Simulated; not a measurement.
Molecular dynamics, with input and output: BH2ClF (part 1 of 2)

- system: BH2ClF, multiplicity 2
- method: UKS B3LYP-D4/def2-SVP

It belongs to a series of runs on one base structure; here: dynamics from the highest image of the converged band. Figures and captions count atoms from 1; the log counts them from 0 in places.

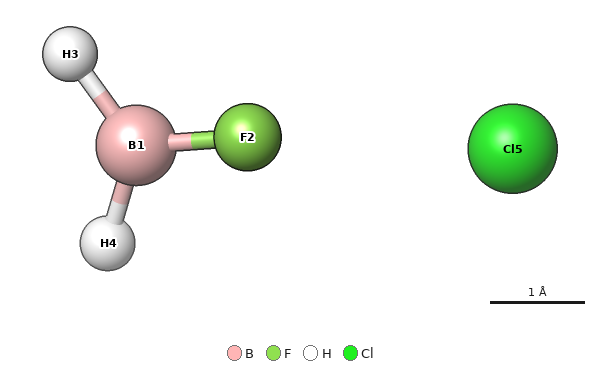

The input geometry (ball-and-stick view, seen at a tilt; atoms are numbered from 1 in the order of the input). Bond lengths as drawn: B–F 1.32 Å and B–H 1.21 Å.

The input
```yaml
crystal:
  periodic: [false, false, false]
  atoms:
    - { symbol: B, position_ang: [0.038846, 0.046289, -0.090748] }
    - { symbol: F, position_ang: [0.332624, 0.355294, 1.161783] }
    - { symbol: H, position_ang: [0.933573, -0.372871, -0.784607] }
    - { symbol: H, position_ang: [-1.097631, 0.212165, -0.461186] }
    - { symbol: Cl, position_ang: [-0.207413, -0.240879, 3.924758] }
magnetization:
  spin_polarized: true
  initial_magnetization: 1
basis:
  gaussian: { orbitals: def2-SVP }
hamiltonian:
  xc: b3lyp
  dispersion: d4
md:
  timestep: 0.5
  n_steps: 119
  ensemble: nve
  temperature: 300.0
  initial_velocities: maxwell_boltzmann
  seed: 11272
```

Launch command:
```bash
dft run input.yaml --threads 1 --pin off --max-ram 2048MiB --backend cpu --events-out ev --progress --plain --runs-dir out
```

Output
```
Engine: dft, aarch64-unknown-linux-gnu
Functional definition: B3LYP
  parameter a0 = 0.2
  parameter ax = 0.72
  parameter ac = 0.81
  exchange = (1 - a0 - ax)*slater_x + ax*b88_x + a0*exact_x
  correlation = (1 - ac)*vwn_rpa_c + ac*lyp_c
581 factors; integrals over basis functions are off by at most 4.0e-4 eV
mean field evaluation 1: about -15940.6161 eV, gradient 1.6e1 eV
mean field evaluation 2: about -15940.0037 eV, gradient 2.3e1 eV
mean field evaluation 4: about -15941.4999 eV, gradient 4.2e-1 eV
mean field evaluation 8: about -15941.5233 eV, gradient 2.3e-2 eV
mean field evaluation 16: about -15941.5236 eV, gradient 5.0e-3 eV
mean field evaluation 32: about -15941.5236 eV, gradient 5.0e-5 eV
mean field -15941.52356840 eV, -585.8401855859 hartree, gradient 1.5e-7 eV, S^2 0.751754; 4 other end points of the search recorded, 0 dependent functions left out
the calculation of the forces begins
reference -15941.52379007 eV, -585.8401937321 hartree; 17, 16 occupied and 39, 40 virtual orbitals, 581 factors
md step     0: t =     0.00 fs  T =   300.0 K  F+E_penalty+E_count = -15941.58740976 eV  E_kin = 0.116334 eV  conserved = -15941.47107576 eV  (157 SCF iters)
these checks for a lower state are left out or cut short: starts, cluster_reference, orbital_swaps, neighbouring_geometries, increment
581 factors; integrals over basis functions are off by at most 4.0e-4 eV
mean field evaluation 64: about -15941.5186 eV, gradient 2.4e-5 eV
mean field -15941.51860508 eV, -585.8400031873 hartree, gradient 2.4e-7 eV, S^2 0.751754; 0 other end points of the search recorded, 0 dependent functions left out
the calculation of the forces begins
reference -15941.51882716 eV, -585.8400113485 hartree; 17, 16 occupied and 39, 40 virtual orbitals, 581 factors
md step     1: t =     0.50 fs  T =   287.5 K  F+E_penalty+E_count = -15941.58242706 eV  E_kin = 0.111479 eV  conserved = -15941.47094788 eV  (87 SCF iters)
[... from here on the SCF iterations and repeated set-up lines of each step are left out, up to the last step ...]
md step     2: t =     1.00 fs  T =   255.4 K  F+E_penalty+E_count = -15941.56978883 eV  E_kin = 0.099048 eV  conserved = -15941.47074106 eV  (96 SCF iters)
md step     3: t =     1.50 fs  T =   211.6 K  F+E_penalty+E_count = -15941.55256502 eV  E_kin = 0.082055 eV  conserved = -15941.47050998 eV  (87 SCF iters)
md step     4: t =     2.00 fs  T =   165.0 K  F+E_penalty+E_count = -15941.53429208 eV  E_kin = 0.063994 eV  conserved = -15941.47029816 eV  (88 SCF iters)
md step     5: t =     2.50 fs  T =   124.1 K  F+E_penalty+E_count = -15941.51826899 eV  E_kin = 0.048134 eV  conserved = -15941.47013539 eV  (89 SCF iters)
md step     6: t =     3.00 fs  T =    95.5 K  F+E_penalty+E_count = -15941.50706215 eV  E_kin = 0.037024 eV  conserved = -15941.47003840 eV  (108 SCF iters)
md step     7: t =     3.50 fs  T =    83.0 K  F+E_penalty+E_count = -15941.50221307 eV  E_kin = 0.032199 eV  conserved = -15941.47001416 eV  (102 SCF iters)
md step     8: t =     4.00 fs  T =    87.8 K  F+E_penalty+E_count = -15941.50410968 eV  E_kin = 0.034047 eV  conserved = -15941.47006243 eV  (100 SCF iters)
md step     9: t =     4.50 fs  T =   107.8 K  F+E_penalty+E_count = -15941.51198450 eV  E_kin = 0.041807 eV  conserved = -15941.47017715 eV  (86 SCF iters)
md step    10: t =     5.00 fs  T =   138.4 K  F+E_penalty+E_count = -15941.52401929 eV  E_kin = 0.053673 eV  conserved = -15941.47034608 eV  (67 SCF iters)
md step    11: t =     5.50 fs  T =   172.8 K  F+E_penalty+E_count = -15941.53756034 eV  E_kin = 0.067012 eV  conserved = -15941.47054864 eV  (50 SCF iters)
md step    12: t =     6.00 fs  T =   203.0 K  F+E_penalty+E_count = -15941.54947240 eV  E_kin = 0.078719 eV  conserved = -15941.47075332 eV  (90 SCF iters)
md step    13: t =     6.50 fs  T =   221.1 K  F+E_penalty+E_count = -15941.55666359 eV  E_kin = 0.085748 eV  conserved = -15941.47091592 eV  (89 SCF iters)
md step    14: t =     7.00 fs  T =   221.3 K  F+E_penalty+E_count = -15941.55678650 eV  E_kin = 0.085801 eV  conserved = -15941.47098540 eV  (87 SCF iters)
md step    15: t =     7.50 fs  T =   201.4 K  F+E_penalty+E_count = -15941.54902344 eV  E_kin = 0.078106 eV  conserved = -15941.47091768 eV  (88 SCF iters)
md step    16: t =     8.00 fs  T =   165.1 K  F+E_penalty+E_count = -15941.53472476 eV  E_kin = 0.064025 eV  conserved = -15941.47070023 eV  (95 SCF iters)
md step    17: t =     8.50 fs  T =   121.6 K  F+E_penalty+E_count = -15941.51753072 eV  E_kin = 0.047154 eV  conserved = -15941.47037677 eV  (94 SCF iters)
md step    18: t =     9.00 fs  T =    84.0 K  F+E_penalty+E_count = -15941.50263154 eV  E_kin = 0.032580 eV  conserved = -15941.47005120 eV  (89 SCF iters)
md step    19: t =     9.50 fs  T =    65.2 K  F+E_penalty+E_count = -15941.49514438 eV  E_kin = 0.025291 eV  conserved = -15941.46985291 eV  (104 SCF iters)
md step    20: t =    10.00 fs  T =    72.9 K  F+E_penalty+E_count = -15941.49815037 eV  E_kin = 0.028279 eV  conserved = -15941.46987180 eV  (90 SCF iters)
md step    21: t =    10.50 fs  T =   106.4 K  F+E_penalty+E_count = -15941.51135080 eV  E_kin = 0.041246 eV  conserved = -15941.47010487 eV  (53 SCF iters)
md step    22: t =    11.00 fs  T =   156.4 K  F+E_penalty+E_count = -15941.53111611 eV  E_kin = 0.060660 eV  conserved = -15941.47045643 eV  (104 SCF iters)
md step    23: t =    11.50 fs  T =   209.2 K  F+E_penalty+E_count = -15941.55192161 eV  E_kin = 0.081129 eV  conserved = -15941.47079263 eV  (89 SCF iters)
md step    24: t =    12.00 fs  T =   251.1 K  F+E_penalty+E_count = -15941.56838081 eV  E_kin = 0.097373 eV  conserved = -15941.47100760 eV  (92 SCF iters)
md step    25: t =    12.50 fs  T =   272.9 K  F+E_penalty+E_count = -15941.57689749 eV  E_kin = 0.105838 eV  conserved = -15941.47105924 eV  (92 SCF iters)
md step    26: t =    13.00 fs  T =   271.8 K  F+E_penalty+E_count = -15941.57637775 eV  E_kin = 0.105412 eV  conserved = -15941.47096553 eV  (92 SCF iters)
md step    27: t =    13.50 fs  T =   250.8 K  F+E_penalty+E_count = -15941.56802080 eV  E_kin = 0.097242 eV  conserved = -15941.47077866 eV  (92 SCF iters)
md step    28: t =    14.00 fs  T =   216.6 K  F+E_penalty+E_count = -15941.55455381 eV  E_kin = 0.083996 eV  conserved = -15941.47055813 eV  (92 SCF iters)
md step    29: t =    14.50 fs  T =   177.8 K  F+E_penalty+E_count = -15941.53931725 eV  E_kin = 0.068964 eV  conserved = -15941.47035351 eV  (92 SCF iters)
md step    30: t =    15.00 fs  T =   142.6 K  F+E_penalty+E_count = -15941.52547914 eV  E_kin = 0.055282 eV  conserved = -15941.47019691 eV  (91 SCF iters)
md step    31: t =    15.50 fs  T =   117.1 K  F+E_penalty+E_count = -15941.51550311 eV  E_kin = 0.045399 eV  conserved = -15941.47010368 eV  (92 SCF iters)
md step    32: t =    16.00 fs  T =   105.2 K  F+E_penalty+E_count = -15941.51087641 eV  E_kin = 0.040800 eV  conserved = -15941.47007666 eV  (90 SCF iters)
md step    33: t =    16.50 fs  T =   108.1 K  F+E_penalty+E_count = -15941.51204056 eV  E_kin = 0.041929 eV  conserved = -15941.47011161 eV  (93 SCF iters, 3 dispersion substeps)
md step    34: t =    17.00 fs  T =   124.4 K  F+E_penalty+E_count = -15941.51844747 eV  E_kin = 0.048246 eV  conserved = -15941.47020137 eV  (111 SCF iters, 3 dispersion substeps)
md step    35: t =    17.50 fs  T =   150.5 K  F+E_penalty+E_count = -15941.52868015 eV  E_kin = 0.058344 eV  conserved = -15941.47033612 eV  (57 SCF iters, 3 dispersion substeps)
md step    36: t =    18.00 fs  T =   180.8 K  F+E_penalty+E_count = -15941.54062069 eV  E_kin = 0.070119 eV  conserved = -15941.47050216 eV  (93 SCF iters, 3 dispersion substeps)
md step    37: t =    18.50 fs  T =   208.9 K  F+E_penalty+E_count = -15941.55168833 eV  E_kin = 0.081010 eV  conserved = -15941.47067828 eV  (95 SCF iters, 3 dispersion substeps)
md step    38: t =    19.00 fs  T =   227.9 K  F+E_penalty+E_count = -15941.55919965 eV  E_kin = 0.088367 eV  conserved = -15941.47083242 eV  (90 SCF iters, 3 dispersion substeps)
md step    39: t =    19.50 fs  T =   232.0 K  F+E_penalty+E_count = -15941.56089101 eV  E_kin = 0.089969 eV  conserved = -15941.47092225 eV  (90 SCF iters, 3 dispersion substeps)
md step    40: t =    20.00 fs  T =   218.3 K  F+E_penalty+E_count = -15941.55557604 eV  E_kin = 0.084671 eV  conserved = -15941.47090491 eV  (92 SCF iters, 3 dispersion substeps)
md step    41: t =    20.50 fs  T =   188.3 K  F+E_penalty+E_count = -15941.54378143 eV  E_kin = 0.073025 eV  conserved = -15941.47075626 eV  (95 SCF iters, 3 dispersion substeps)
md step    42: t =    21.00 fs  T =   148.5 K  F+E_penalty+E_count = -15941.52806271 eV  E_kin = 0.057568 eV  conserved = -15941.47049499 eV  (95 SCF iters, 3 dispersion substeps)
md step    43: t =    21.50 fs  T =   109.5 K  F+E_penalty+E_count = -15941.51265132 eV  E_kin = 0.042456 eV  conserved = -15941.47019553 eV  (90 SCF iters, 3 dispersion substeps)
md step    44: t =    22.00 fs  T =    83.3 K  F+E_penalty+E_count = -15941.50227326 eV  E_kin = 0.032303 eV  conserved = -15941.46997023 eV  (92 SCF iters, 3 dispersion substeps)
md step    45: t =    22.50 fs  T =    78.7 K  F+E_penalty+E_count = -15941.50043377 eV  E_kin = 0.030516 eV  conserved = -15941.46991824 eV  (53 SCF iters, 3 dispersion substeps)
md step    46: t =    23.00 fs  T =    97.6 K  F+E_penalty+E_count = -15941.50793251 eV  E_kin = 0.037864 eV  conserved = -15941.47006874 eV  (86 SCF iters, 3 dispersion substeps)
md step    47: t =    23.50 fs  T =   134.3 K  F+E_penalty+E_count = -15941.52243451 eV  E_kin = 0.052074 eV  conserved = -15941.47036091 eV  (51 SCF iters, 3 dispersion substeps)
md step    48: t =    24.00 fs  T =   177.2 K  F+E_penalty+E_count = -15941.53938431 eV  E_kin = 0.068707 eV  conserved = -15941.47067755 eV  (87 SCF iters, 3 dispersion substeps)
md step    49: t =    24.50 fs  T =   213.7 K  F+E_penalty+E_count = -15941.55377516 eV  E_kin = 0.082869 eV  conserved = -15941.47090664 eV  (88 SCF iters, 3 dispersion substeps)
md step    50: t =    25.00 fs  T =   234.4 K  F+E_penalty+E_count = -15941.56187107 eV  E_kin = 0.090883 eV  conserved = -15941.47098810 eV  (85 SCF iters, 3 dispersion substeps)
md step    51: t =    25.50 fs  T =   235.3 K  F+E_penalty+E_count = -15941.56217295 eV  E_kin = 0.091249 eV  conserved = -15941.47092405 eV  (85 SCF iters, 3 dispersion substeps)
md step    52: t =    26.00 fs  T =   218.4 K  F+E_penalty+E_count = -15941.55544482 eV  E_kin = 0.084685 eV  conserved = -15941.47076021 eV  (89 SCF iters, 3 dispersion substeps)
md step    53: t =    26.50 fs  T =   189.5 K  F+E_penalty+E_count = -15941.54405545 eV  E_kin = 0.073498 eV  conserved = -15941.47055727 eV  (87 SCF iters, 3 dispersion substeps)
md step    54: t =    27.00 fs  T =   156.5 K  F+E_penalty+E_count = -15941.53105524 eV  E_kin = 0.060687 eV  conserved = -15941.47036844 eV  (90 SCF iters, 3 dispersion substeps)
md step    55: t =    27.50 fs  T =   126.7 K  F+E_penalty+E_count = -15941.51934198 eV  E_kin = 0.049114 eV  conserved = -15941.47022768 eV  (91 SCF iters, 3 dispersion substeps)
md step    56: t =    28.00 fs  T =   105.6 K  F+E_penalty+E_count = -15941.51110842 eV  E_kin = 0.040960 eV  conserved = -15941.47014821 eV  (91 SCF iters, 3 dispersion substeps)
md step    57: t =    28.50 fs  T =    96.6 K  F+E_penalty+E_count = -15941.50760538 eV  E_kin = 0.037477 eV  conserved = -15941.47012843 eV  (92 SCF iters, 3 dispersion substeps)
md step    58: t =    29.00 fs  T =   100.5 K  F+E_penalty+E_count = -15941.50914435 eV  E_kin = 0.038985 eV  conserved = -15941.47015951 eV  (92 SCF iters, 3 dispersion substeps)
md step    59: t =    29.50 fs  T =   116.0 K  F+E_penalty+E_count = -15941.51522458 eV  E_kin = 0.044993 eV  conserved = -15941.47023162 eV  (91 SCF iters, 3 dispersion substeps)
md step    60: t =    30.00 fs  T =   140.2 K  F+E_penalty+E_count = -15941.52468870 eV  E_kin = 0.054352 eV  conserved = -15941.47033635 eV  (112 SCF iters, 3 dispersion substeps)
md step    61: t =    30.50 fs  T =   168.7 K  F+E_penalty+E_count = -15941.53586699 eV  E_kin = 0.065402 eV  conserved = -15941.47046518 eV  (91 SCF iters, 3 dispersion substeps)
md step    62: t =    31.00 fs  T =   196.3 K  F+E_penalty+E_count = -15941.54673195 eV  E_kin = 0.076127 eV  conserved = -15941.47060525 eV  (92 SCF iters, 3 dispersion substeps)
md step    63: t =    31.50 fs  T =   217.6 K  F+E_penalty+E_count = -15941.55512350 eV  E_kin = 0.084388 eV  conserved = -15941.47073514 eV  (91 SCF iters, 3 dispersion substeps)
md step    64: t =    32.00 fs  T =   227.7 K  F+E_penalty+E_count = -15941.55910289 eV  E_kin = 0.088279 eV  conserved = -15941.47082350 eV  (90 SCF iters, 3 dispersion substeps)
md step    65: t =    32.50 fs  T =   223.3 K  F+E_penalty+E_count = -15941.55744257 eV  E_kin = 0.086607 eV  conserved = -15941.47083572 eV  (91 SCF iters)
md step    66: t =    33.00 fs  T =   204.8 K  F+E_penalty+E_count = -15941.55015219 eV  E_kin = 0.079406 eV  conserved = -15941.47074617 eV  (90 SCF iters)
md step    67: t =    33.50 fs  T =   176.0 K  F+E_penalty+E_count = -15941.53882285 eV  E_kin = 0.068263 eV  conserved = -15941.47055967 eV  (91 SCF iters)
md step    68: t =    34.00 fs  T =   144.9 K  F+E_penalty+E_count = -15941.52650251 eV  E_kin = 0.056178 eV  conserved = -15941.47032449 eV  (91 SCF iters)
md step    69: t =    34.50 fs  T =   120.7 K  F+E_penalty+E_count = -15941.51691875 eV  E_kin = 0.046794 eV  conserved = -15941.47012517 eV  (55 SCF iters)
md step    70: t =    35.00 fs  T =   111.2 K  F+E_penalty+E_count = -15941.51318048 eV  E_kin = 0.043133 eV  conserved = -15941.47004781 eV  (55 SCF iters)
md step    71: t =    35.50 fs  T =   119.5 K  F+E_penalty+E_count = -15941.51648645 eV  E_kin = 0.046354 eV  conserved = -15941.47013287 eV  (91 SCF iters)
md step    72: t =    36.00 fs  T =   142.3 K  F+E_penalty+E_count = -15941.52552924 eV  E_kin = 0.055181 eV  conserved = -15941.47034828 eV  (92 SCF iters)
md step    73: t =    36.50 fs  T =   171.2 K  F+E_penalty+E_count = -15941.53698170 eV  E_kin = 0.066377 eV  conserved = -15941.47060468 eV  (88 SCF iters)
md step    74: t =    37.00 fs  T =   196.1 K  F+E_penalty+E_count = -15941.54684099 eV  E_kin = 0.076038 eV  conserved = -15941.47080281 eV  (93 SCF iters)
md step    75: t =    37.50 fs  T =   209.0 K  F+E_penalty+E_count = -15941.55193755 eV  E_kin = 0.081058 eV  conserved = -15941.47087987 eV  (92 SCF iters)
md step    76: t =    38.00 fs  T =   206.5 K  F+E_penalty+E_count = -15941.55091757 eV  E_kin = 0.080089 eV  conserved = -15941.47082894 eV  (92 SCF iters)
md step    77: t =    38.50 fs  T =   190.1 K  F+E_penalty+E_count = -15941.54439153 eV  E_kin = 0.073703 eV  conserved = -15941.47068854 eV  (92 SCF iters)
md step    78: t =    39.00 fs  T =   164.7 K  F+E_penalty+E_count = -15941.53438413 eV  E_kin = 0.063868 eV  conserved = -15941.47051632 eV  (92 SCF iters)
md step    79: t =    39.50 fs  T =   136.9 K  F+E_penalty+E_count = -15941.52346973 eV  E_kin = 0.053106 eV  conserved = -15941.47036327 eV  (93 SCF iters)
md step    80: t =    40.00 fs  T =   112.8 K  F+E_penalty+E_count = -15941.51398408 eV  E_kin = 0.043725 eV  conserved = -15941.47025902 eV  (91 SCF iters)
md step    81: t =    40.50 fs  T =    96.3 K  F+E_penalty+E_count = -15941.50754763 eV  E_kin = 0.037338 eV  conserved = -15941.47020972 eV  (96 SCF iters)
md step    82: t =    41.00 fs  T =    89.6 K  F+E_penalty+E_count = -15941.50494056 eV  E_kin = 0.034734 eV  conserved = -15941.47020610 eV  (97 SCF iters)
md step    83: t =    41.50 fs  T =    92.8 K  F+E_penalty+E_count = -15941.50621991 eV  E_kin = 0.035986 eV  conserved = -15941.47023441 eV  (97 SCF iters)
md step    84: t =    42.00 fs  T =   104.8 K  F+E_penalty+E_count = -15941.51091967 eV  E_kin = 0.040635 eV  conserved = -15941.47028451 eV  (96 SCF iters)
md step    85: t =    42.50 fs  T =   123.4 K  F+E_penalty+E_count = -15941.51821114 eV  E_kin = 0.047859 eV  conserved = -15941.47035223 eV  (96 SCF iters)
md step    86: t =    43.00 fs  T =   145.8 K  F+E_penalty+E_count = -15941.52698399 eV  E_kin = 0.056547 eV  conserved = -15941.47043650 eV  (115 SCF iters)
md step    87: t =    43.50 fs  T =   168.5 K  F+E_penalty+E_count = -15941.53588696 eV  E_kin = 0.065353 eV  conserved = -15941.47053360 eV  (97 SCF iters)
md step    88: t =    44.00 fs  T =   187.7 K  F+E_penalty+E_count = -15941.54341038 eV  E_kin = 0.072779 eV  conserved = -15941.47063167 eV  (99 SCF iters)
md step    89: t =    44.50 fs  T =   199.5 K  F+E_penalty+E_count = -15941.54808869 eV  E_kin = 0.077381 eV  conserved = -15941.47070808 eV  (92 SCF iters)
md step    90: t =    45.00 fs  T =   201.4 K  F+E_penalty+E_count = -15941.54885200 eV  E_kin = 0.078118 eV  conserved = -15941.47073395 eV  (97 SCF iters)
md step    91: t =    45.50 fs  T =   192.8 K  F+E_penalty+E_count = -15941.54545995 eV  E_kin = 0.074775 eV  conserved = -15941.47068460 eV  (99 SCF iters)
md step    92: t =    46.00 fs  T =   176.1 K  F+E_penalty+E_count = -15941.53884706 eV  E_kin = 0.068291 eV  conserved = -15941.47055649 eV  (96 SCF iters)
md step    93: t =    46.50 fs  T =   156.7 K  F+E_penalty+E_count = -15941.53113344 eV  E_kin = 0.060753 eV  conserved = -15941.47038088 eV  (94 SCF iters)
md step    94: t =    47.00 fs  T =   141.5 K  F+E_penalty+E_count = -15941.52511129 eV  E_kin = 0.054889 eV  conserved = -15941.47022255 eV  (93 SCF iters)
md step    95: t =    47.50 fs  T =   136.9 K  F+E_penalty+E_count = -15941.52324925 eV  E_kin = 0.053095 eV  conserved = -15941.47015463 eV  (92 SCF iters)
```

Timing: the B3LYP-D4/def2-SVP dynamics run behind this (5 atoms in its input) took 6.8 min of wall time on one thread of Arm Neoverse V2, with a peak memory of 0.13 GiB. The host was shared, and the program was a development build.
